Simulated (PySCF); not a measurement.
# C2H7BCl− (SMILES CC[BH2-]Cl) at HF/6-311++G(2d,2p)

Aim: the vertical ionisation energy of C2H7BCl− at HF/6-311++G(2d,2p), from 2 runs. Input form: a Python script.

The calculation is run with PySCF 2.14.0.

### Step 1. The structure to begin with

C2H7BCl− has 11 atoms, charge -1, and is taken as a singlet. As SMILES, `CC[BH2-]Cl`. Geometry: relaxed at GFN2-xTB. This is one conformer, not always the lowest.

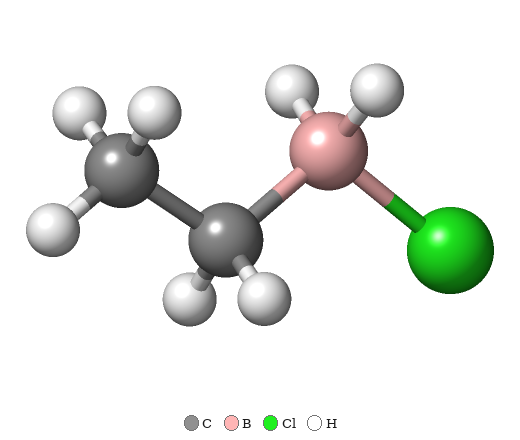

The structure, seen from a chosen angle (carbon grey, boron pink, chlorine green, hydrogen white).

### Step 2. A single-point energy at HF/6-311++G(2d,2p)

The input, input.py:

```python
from pyscf import gto, scf

system = gto.M(
    atom='''
C      0.105220     2.603362     0.306230
C     -1.136954     0.013247     0.047961
B      0.938797    -2.253593    -0.308044
Cl    -0.894011    -5.313853    -0.589217
H      1.231043     3.020935    -1.367576
H     -1.284220     4.119225     0.546301
H      1.369163     2.625604     1.932604
H     -2.306581    -0.321575     1.726189
H     -2.442471     0.071205    -1.561159
H      2.128210    -2.061332    -2.246299
H      2.291822    -2.503207     1.513028
''',
    basis='6-311++g(2d,2p)',
    unit='bohr',
    charge=-1,
    max_memory=1860,
    verbose=3,
)

hf = scf.RHF(system)
hf.conv_tol = 1e-10
hf.kernel()
if not hf.converged:
    hf = hf.newton().run(hf.mo_coeff, hf.mo_occ)

e_tot = hf.e_tot
print('E = %.10f Eh' % e_tot)
```

Launch:

```bash
$ OMP_NUM_THREADS=1 python input.py
```

What it wrote:

```text
converged SCF energy = -564.095334037339
E = -564.0953340373 Eh
```

It took 13 s on 1 thread of Arm Neoverse V2, shared host; peak memory 1.2 GiB.

### Step 3. Doublet neutral C2H7BCl

The input, run.py:

```python
from pyscf import gto

system = gto.M(
    atom='''
C    0.055680   1.377640   0.162050
C   -0.601650   0.007010   0.025380
B    0.496790  -1.192550  -0.163010
Cl  -0.473090  -2.811970  -0.311800
H    0.651440   1.598610  -0.723690
H   -0.679580   2.179800   0.289090
H    0.724530   1.389410   1.022690
H   -1.220590  -0.170170   0.913460
H   -1.292500   0.037680  -0.826130
H    1.126200  -1.090810  -1.188690
H    1.212780  -1.324640   0.800660
''',
    max_memory=1860,
    basis='6-311++g(2d,2p)',
    charge=0,
    spin=1,
    verbose=4,
)

mf = system.UHF()
mf.conv_tol = 1e-10
mf.kernel()
if not mf.converged:
    mf = mf.newton().run(mf.mo_coeff, mf.mo_occ)

e_tot = mf.e_tot
print(f'total energy: {e_tot:.8f} hartree')
```

Launch:

```bash
$ OMP_NUM_THREADS=1 python run.py
```

What it wrote:

```text
PySCF version 2.14.0

[INPUT] num. atoms = 11
[INPUT] num. electrons = 41
[INPUT] charge = 0
[INPUT] spin (= nelec alpha-beta = 2S) = 1
[INPUT] symmetry False subgroup None
[INPUT] Mole.unit = angstrom
[INPUT] Symbol           X                Y                Z      unit          X                Y                Z       unit  Magmom
[INPUT]  1 C      0.055680000000   1.377640000000   0.162050000000 AA    0.105219950616   2.603362298246   0.306230118486 Bohr   0.0
[INPUT]  2 C     -0.601650000000   0.007010000000   0.025380000000 AA   -1.136953722845   0.013246980133   0.047961249041 Bohr   0.0
[INPUT]  3 B      0.496790000000  -1.192550000000  -0.163010000000 AA    0.938797041423  -2.253592889850  -0.308044255565 Bohr   0.0
[INPUT]  4 Cl    -0.473090000000  -2.811970000000  -0.311800000000 AA   -0.894010532270  -5.313853170493  -0.589216605639 Bohr   0.0
[INPUT]  5 H      0.651440000000   1.598610000000  -0.723690000000 AA    1.231043186587   3.020935079991  -1.367575899086 Bohr   0.0
[INPUT]  6 H     -0.679580000000   2.179800000000   0.289090000000 AA   -1.284220079732   4.119225006327   0.546300925351 Bohr   0.0
[INPUT]  7 H      0.724530000000   1.389410000000   1.022690000000 AA    1.369163269031   2.625604374732   1.932604010331 Bohr   0.0
[INPUT]  8 H     -1.220590000000  -0.170170000000   0.913460000000 AA   -2.306580810383  -0.321574694617   1.726189225745 Bohr   0.0
[INPUT]  9 H     -1.292500000000   0.037680000000  -0.826130000000 AA   -2.442471016000   0.071204880374  -1.561159443287 Bohr   0.0
[INPUT] 10 H      1.126200000000  -1.090810000000  -1.188690000000 AA    2.128209561485  -2.061332153937  -2.246298547009 Bohr   0.0
[INPUT] 11 H      1.212780000000  -1.324640000000   0.800660000000 AA    2.291822049350  -2.503206813644   1.513028118894 Bohr   0.0

nuclear repulsion = 142.834301729698
number of shells = 90
number of NR pGTOs = 261
number of NR cGTOs = 186
basis = 6-311++g(2d,2p)
ecp = {}

******** <class 'pyscf.scf.uhf.UHF'> ********
method = UHF
initial guess = minao
damping factor = 0
level_shift factor = 0
DIIS = <class 'pyscf.scf.diis.CDIIS'>
diis_start_cycle = 1
diis_space = 8
diis_damp = 0
SCF conv_tol = 1e-10
SCF conv_tol_grad = None
SCF max_cycles = 50
direct_scf = True
direct_scf_tol = 1e-13
number electrons alpha = 21  beta = 20
Set gradient conv threshold to 1e-05
init E= -564.296763355083
[... the frontier-level lines of each cycle are left out ...]

cycle= 1 E= -563.86940473653  delta_E= 0.427  |g|= 0.307  |ddm|= 1.56
cycle= 2 E= -563.932371399999  delta_E= -0.063  |g|= 0.166  |ddm|= 0.55
cycle= 3 E= -563.948688977237  delta_E= -0.0163  |g|= 0.0506  |ddm|= 0.17
cycle= 4 E= -563.951800763977  delta_E= -0.00311  |g|= 0.0157  |ddm|= 0.0906
cycle= 5 E= -563.952312635071  delta_E= -0.000512  |g|= 0.00866  |ddm|= 0.0342
cycle= 6 E= -563.952503856119  delta_E= -0.000191  |g|= 0.00455  |ddm|= 0.0231
cycle= 7 E= -563.952585622328  delta_E= -8.18e-05  |g|= 0.00288  |ddm|= 0.0149
cycle= 8 E= -563.952632522989  delta_E= -4.69e-05  |g|= 0.00173  |ddm|= 0.0131
cycle= 9 E= -563.95265366337  delta_E= -2.11e-05  |g|= 0.000846  |ddm|= 0.0112
cycle= 10 E= -563.952658536523  delta_E= -4.87e-06  |g|= 0.000464  |ddm|= 0.00573
cycle= 11 E= -563.952659767167  delta_E= -1.23e-06  |g|= 0.000254  |ddm|= 0.00288
cycle= 12 E= -563.952660179217  delta_E= -4.12e-07  |g|= 0.000165  |ddm|= 0.00148
cycle= 13 E= -563.952660351669  delta_E= -1.72e-07  |g|= 0.000111  |ddm|= 0.00102
cycle= 14 E= -563.952660453082  delta_E= -1.01e-07  |g|= 7.24e-05  |ddm|= 0.000845
cycle= 15 E= -563.952660504254  delta_E= -5.12e-08  |g|= 3.52e-05  |ddm|= 0.000769
cycle= 16 E= -563.952660514848  delta_E= -1.06e-08  |g|= 1.35e-05  |ddm|= 0.000414
cycle= 17 E= -563.952660515502  delta_E= -6.54e-10  |g|= 6.7e-06  |ddm|= 7.37e-05
cycle= 18 E= -563.952660515656  delta_E= -1.54e-10  |g|= 3.58e-06  |ddm|= 3.48e-05
cycle= 19 E= -563.952660515695  delta_E= -3.92e-11  |g|= 2.09e-06  |ddm|= 1.2e-05
Extra cycle  E= -563.952660515713  delta_E= -1.81e-11  |g|= 1.58e-06  |ddm|= 4.27e-06
converged SCF energy = -563.952660515713  <S^2> = 0.76546285  2S+1 = 2.0154035
total energy: -563.95266052 hartree
```

It took 32 s on 1 thread of Arm Neoverse V2, shared host; peak memory 1.3 GiB.

### Step 4. Results

At HF/6-311++G(2d,2p):

```
                                                               quantity          value
                                         singlet C2H7BCl−: total energy  -564.09533 Eh
                                          singlet C2H7BCl−: HOMO energy       -5.21 eV
                                          singlet C2H7BCl−: LUMO energy        3.92 eV
singlet C2H7BCl−: HOMO–LUMO gap (to an unbound level, set by the basis)        9.13 eV
                                  doublet neutral C2H7BCl: total energy  -563.95266 Eh
                                 doublet neutral C2H7BCl: dipole moment         4.36 D
            doublet neutral C2H7BCl: HOMO energy (highest over α and β)      -10.90 eV
             doublet neutral C2H7BCl: LUMO energy (lowest over α and β)       -2.27 eV
                                          doublet neutral C2H7BCl: ⟨S²⟩          0.765
                    vertical detachment energy (to the doublet neutral)       3.882 eV
```

What this shows: Removing an electron at fixed nuclei costs 3.88 eV (375 kJ/mol). −ε(HOMO) before ionisation, 5.21 eV, is 1.33 eV above this ionisation energy.
